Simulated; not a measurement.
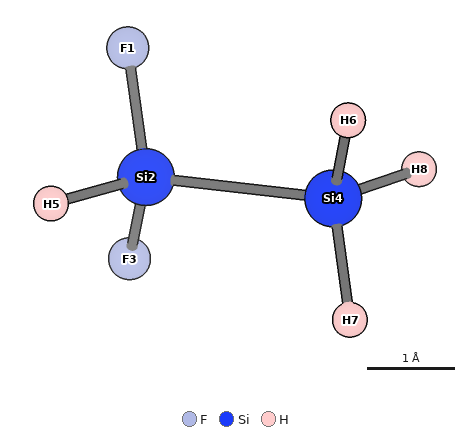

**Figure 1.** The starting structure (ball-and-stick view, seen at a tilt; atoms are numbered from 1 in the order of the input).

## Geometry relaxation of Si2H4F2

- system: Si2H4F2, SMILES F[SiH](F)[SiH3]
- method: wB97X-V/def2-SVP, RKS

The geometry comes from this level: PBE0-D4/def2-TZVP. Figures and captions count atoms from 1; the log counts them from 0 in places.

The input
```yaml
crystal:
  periodic: [false, false, false]
  atoms:
    - symbol: F
      position_ang: [0.971900, -1.046400, 1.729500]
    - symbol: Si
      position_ang: [1.061800, -0.320500, 0.314000]
    - symbol: F
      position_ang: [1.618700, -1.392500, -0.725000]
    - symbol: Si
      position_ang: [-1.075200, 0.372800, -0.346900]
    - symbol: H
      position_ang: [2.081000, 0.748800, 0.431800]
    - symbol: H
      position_ang: [-1.595200, 1.352300, 0.642900]
    - symbol: H
      position_ang: [-0.983200, 1.025300, -1.679300]
    - symbol: H
      position_ang: [-1.987700, -0.796800, -0.422700]
basis:
  gaussian:
    orbitals: def2-SVP
hamiltonian:
  xc: {name: wB97X-V}
relax: {}
```

Machine: 1 thread of Arm Neoverse V2, 24 GiB of memory available, shared host.

Launched with:
```bash
dft run run.yaml --threads 1 --pin off --max-ram 3480MiB --events-out events.jsonl --progress --plain --runs-dir runs
```

What the program printed
```
The last accepted step is kept in runs//last_step.txt (removed where the run ends without a failure and the disk answers)
Functional definition: wB97X-V
  name "wB97X-V"
  parameter omega = 0.3/bohr
  parameter cx = 0.167
  parameter cx1 = 0.603
  parameter cx2 = 1.194
  parameter css0 = 0.556
  parameter css1 = -0.257
  parameter cos0 = 1.219
  parameter cos1 = -1.850
  parameter b = 6.0
  parameter c = 0.01
  exchange = spin_sum(e_x_unif_sr(omega)*poly(b97_u_x, 1 - cx, cx1, cx2)) + cx*exact_x_sr(omega) + exact_x_lr(omega)
  correlation = spin_sum(e_c_pw_same_spin*poly(b97_u_same, css0, css1))
      + integral(e_c_pw_opposite_spin*poly(b97_u_opposite, cos0, cos1)) + vv10(b, c)
837 factors; integrals over basis functions are off by at most 3.2e-4 eV
318 factors; integrals over basis functions are off by at most 4.2e-7 eV
mean field evaluation 1: about -21240.7839 eV, gradient 3.8e1 eV
mean field evaluation 2: about -21240.8341 eV, gradient 4.1e1 eV
mean field evaluation 4: about -21243.2905 eV, gradient 4.1e-1 eV
mean field evaluation 8: about -21243.2966 eV, gradient 3.0e-3 eV
mean field -21243.29657725 eV, -780.6767499902 hartree, gradient 2.2e-5 eV, S^2 0.000000; 0 other end points of the search recorded, 0 dependent functions left out
the calculation of the forces begins
reference -21243.29657561 eV, -780.6767499300 hartree; 25, 25 occupied and 59, 59 virtual orbitals, 837 factors
relax step   1: F+E_penalty+E_count = -21243.29657725 eV  Δ(F+E_penalty+E_count) = +0.000e0 eV  max|allowed force component| = 1.123e0 eV/Å  Δτ_max = 0.0000 Å  (24 SCF iters, accepted)
these checks for a lower state are left out or cut short: starts, cluster_reference, orbital_swaps, neighbouring_geometries, increment
837 factors; integrals over basis functions are off by at most 3.3e-4 eV
318 factors; integrals over basis functions are off by at most 4.2e-7 eV
mean field evaluation 16: about -21243.3082 eV, gradient 1.6e0 eV
mean field -21243.31879306 eV, -780.6775664064 hartree, gradient 3.5e-5 eV, S^2 0.000000; 0 other end points of the search recorded, 0 dependent functions left out
the calculation of the forces begins
reference -21243.31879143 eV, -780.6775663463 hartree; 25, 25 occupied and 59, 59 virtual orbitals, 837 factors
relax step   2: F+E_penalty+E_count = -21243.31879306 eV  Δ(F+E_penalty+E_count) = -2.222e-2 eV  max|allowed force component| = 6.539e-1 eV/Å  Δτ_max = 0.0187 Å  (24 SCF iters, accepted)
these checks for a lower state are left out or cut short: starts, cluster_reference, orbital_swaps, neighbouring_geometries, increment
837 factors; integrals over basis functions are off by at most 3.3e-4 eV
318 factors; integrals over basis functions are off by at most 4.2e-7 eV
mean field -21243.32644024 eV, -780.6778474351 hartree, gradient 3.6e-5 eV, S^2 0.000000; 0 other end points of the search recorded, 0 dependent functions left out
the calculation of the forces begins
reference -21243.32643861 eV, -780.6778473752 hartree; 25, 25 occupied and 59, 59 virtual orbitals, 837 factors
relax step   3: F+E_penalty+E_count = -21243.32644024 eV  Δ(F+E_penalty+E_count) = -7.647e-3 eV  max|allowed force component| = 2.296e-1 eV/Å  Δτ_max = 0.0130 Å  (24 SCF iters, accepted)
these checks for a lower state are left out or cut short: starts, cluster_reference, orbital_swaps, neighbouring_geometries, increment
837 factors; integrals over basis functions are off by at most 3.3e-4 eV
318 factors; integrals over basis functions are off by at most 4.2e-7 eV
mean field -21243.32811371 eV, -780.6779089339 hartree, gradient 3.4e-5 eV, S^2 0.000000; 0 other end points of the search recorded, 0 dependent functions left out
the calculation of the forces begins
reference -21243.32811208 eV, -780.6779088739 hartree; 25, 25 occupied and 59, 59 virtual orbitals, 837 factors
relax step   4: F+E_penalty+E_count = -21243.32811371 eV  Δ(F+E_penalty+E_count) = -1.673e-3 eV  max|allowed force component| = 2.063e-2 eV/Å  Δτ_max = 0.0075 Å  (25 SCF iters, accepted)
these checks for a lower state are left out or cut short: starts, cluster_reference, orbital_swaps, neighbouring_geometries, increment
837 factors; integrals over basis functions are off by at most 3.3e-4 eV
318 factors; integrals over basis functions are off by at most 4.2e-7 eV
mean field evaluation 32: about -21243.3281 eV, gradient 1.7e-1 eV
mean field -21243.32817951 eV, -780.6779113519 hartree, gradient 8.5e-5 eV, S^2 0.000000; 0 other end points of the search recorded, 0 dependent functions left out
the calculation of the forces begins
reference -21243.32817788 eV, -780.6779112919 hartree; 25, 25 occupied and 59, 59 virtual orbitals, 837 factors
relax step   5: F+E_penalty+E_count = -21243.32817951 eV  Δ(F+E_penalty+E_count) = -6.580e-5 eV  max|allowed force component| = 4.088e-3 eV/Å  Δτ_max = 0.0026 Å  (20 SCF iters, accepted)
```

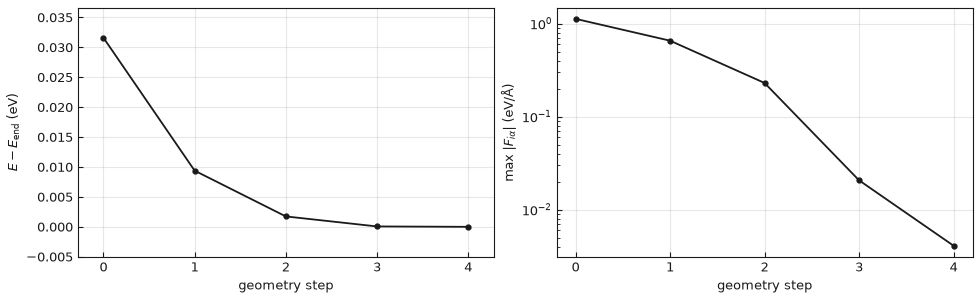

**Figure 2.** Progress of the relaxation, step by step (the first geometry is step 0 here and step 1 in the log).

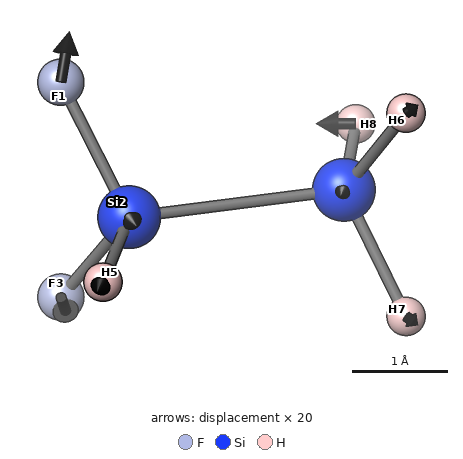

**Figure 3.** The starting structure with the displacements as black arrows, magnified 20 times (ball-and-stick view, seen at a tilt). The two geometries are laid on each other by the best rigid fit. After 4 geometry steps the energy has fallen by 0.032 eV. Largest force component: 1.1 eV/Å at the start, 0.0041 eV/Å at the end. The largest moves after the best rigid fit, 0.028 Å, are those of F1 and F3. By element the largest moves are F 0.028 Å, H 0.021 Å, Si 0.012 Å. Distances before and after: F1–Si2 1.593 → 1.621 Å, Si4–H6 1.486 → 1.492 Å, Si2–Si4 2.342 → 2.337 Å. (Atoms are counted from 1 in the order of the input.)

```
837 factors; integrals over basis functions are off by at most 3.3e-4 eV
318 factors; integrals over basis functions are off by at most 4.2e-7 eV
mean field -21243.32817951 eV, -780.6779113519 hartree, gradient 8.5e-5 eV, S^2 0.000000; 1 other end points of the search recorded, 0 dependent functions left out
the calculation of the forces begins
reference -21243.32817788 eV, -780.6779112919 hartree; 25, 25 occupied and 59, 59 virtual orbitals, 837 factors
Total energy: -21243.32817788 eV, -780.6779112919 hartree
Atom 0 at     0.954321    -1.053366     1.749599 Å, force    -0.000799     0.000226    -0.001796 eV/Å
Atom 1 at     1.064410    -0.309347     0.313083 Å, force    -0.001524     0.001728    -0.000596 eV/Å
Atom 2 at     1.612720    -1.405490    -0.748562 Å, force    -0.001659     0.000719     0.001069 eV/Å
Atom 3 at    -1.070134     0.377567    -0.346220 Å, force     0.000534    -0.001118     0.000195 eV/Å
Atom 4 at     2.089903     0.756629     0.433097 Å, force     0.004088     0.000168     0.001045 eV/Å
Atom 5 at    -1.601514     1.356801     0.646004 Å, force    -0.000068    -0.000673     0.000235 eV/Å
Atom 6 at    -0.986881     1.028270    -1.686158 Å, force    -0.000056    -0.000722    -0.000055 eV/Å
Atom 7 at    -1.970727    -0.808065    -0.416542 Å, force    -0.000516    -0.000329    -0.000096 eV/Å
Dipole moment:    -0.140851     0.324710    -0.082891 e Å
```

Trajectory as extended XYZ (Å, eV, eV/Å), 5 frames, from step=1 to step=5
```
8
Properties=species:S:1:pos:R:3:forces:R:3 step=1 energy=-21243.29658
F     0.9719   -1.0464    1.7295   -0.1171  -0.4871   0.9612
Si    1.0618   -0.3205    0.3140   -0.2543   1.1230  -0.2274
F     1.6187   -1.3925   -0.7250    0.3288  -0.7245  -0.7326
Si   -1.0752    0.3728   -0.3469    0.1321  -0.0327   0.0395
H     2.0810    0.7488    0.4318    0.0123   0.0933  -0.0099
H    -1.5952    1.3523    0.6429   -0.0443   0.0685   0.0715
H    -0.9832    1.0253   -1.6793    0.0007   0.0445  -0.0990
H    -1.9877   -0.7968   -0.4227   -0.0581  -0.0850  -0.0033
8
Properties=species:S:1:pos:R:3:forces:R:3 step=2 energy=-21243.31879
F     0.9558   -1.0514    1.7377   -0.0183  -0.2569   0.5195
Si    1.0677   -0.3158    0.3149   -0.2246   0.6539  -0.1524
F     1.6083   -1.4005   -0.7383    0.2173  -0.3823  -0.3758
Si   -1.0679    0.3741   -0.3451    0.0332  -0.0026   0.0091
H     2.0832    0.7614    0.4306    0.0154  -0.0211   0.0070
H    -1.5963    1.3538    0.6467   -0.0121   0.0174   0.0138
H    -0.9822    1.0256   -1.6834   -0.0028   0.0123  -0.0219
H    -1.9765   -0.8041   -0.4187   -0.0080  -0.0205   0.0008
8
Properties=species:S:1:pos:R:3:forces:R:3 step=3 energy=-21243.32644
F     0.9592   -1.0599    1.7469   -0.0392   0.0530  -0.0357
Si    1.0576   -0.3089    0.3113    0.2296   0.0094   0.0591
F     1.6151   -1.4108   -0.7422   -0.0478   0.0575  -0.0029
Si   -1.0742    0.3812   -0.3478    0.0252  -0.0286   0.0107
H     2.0913    0.7615    0.4328   -0.1207  -0.1021  -0.0174
H    -1.6024    1.3586    0.6460   -0.0110   0.0122   0.0093
H    -0.9875    1.0300   -1.6871   -0.0042   0.0085  -0.0162
H    -1.9669   -0.8086   -0.4155   -0.0319  -0.0100  -0.0070
8
Properties=species:S:1:pos:R:3:forces:R:3 step=4 energy=-21243.32811
F     0.9553   -1.0552    1.7481   -0.0025   0.0078   0.0134
Si    1.0649   -0.3086    0.3131    0.0070   0.0079   0.0008
F     1.6126   -1.4068   -0.7463    0.0049   0.0039  -0.0145
Si   -1.0704    0.3772   -0.3462   -0.0020   0.0013  -0.0007
H     2.0909    0.7589    0.4330   -0.0150  -0.0206  -0.0011
H    -1.6016    1.3566    0.6461    0.0009  -0.0012  -0.0012
H    -0.9869    1.0281   -1.6862    0.0001  -0.0008   0.0017
H    -1.9728   -0.8074   -0.4172    0.0067   0.0016   0.0015
8
Properties=species:S:1:pos:R:3:forces:R:3 step=5 energy=-21243.32818
F     0.9543   -1.0534    1.7496   -0.0008   0.0002  -0.0018
Si    1.0644   -0.3093    0.3131   -0.0015   0.0017  -0.0006
F     1.6127   -1.4055   -0.7486   -0.0017   0.0007   0.0011
Si   -1.0701    0.3776   -0.3462    0.0005  -0.0011   0.0002
H     2.0899    0.7566    0.4331    0.0041   0.0002   0.0010
H    -1.6015    1.3568    0.6460   -0.0001  -0.0007   0.0002
H    -0.9869    1.0283   -1.6862   -0.0001  -0.0007  -0.0001
H    -1.9707   -0.8081   -0.4165   -0.0005  -0.0003  -0.0001
```

Summary

- outcome: converged
- total energy: −780.677911 hartree
- basis functions: 84
- largest force: 0.004 eV/Å
- SCF solution under orbital rotations: stable
- dipole moment: 1.75 D
- wall time: 49 s
- peak memory: 0.24 GiB
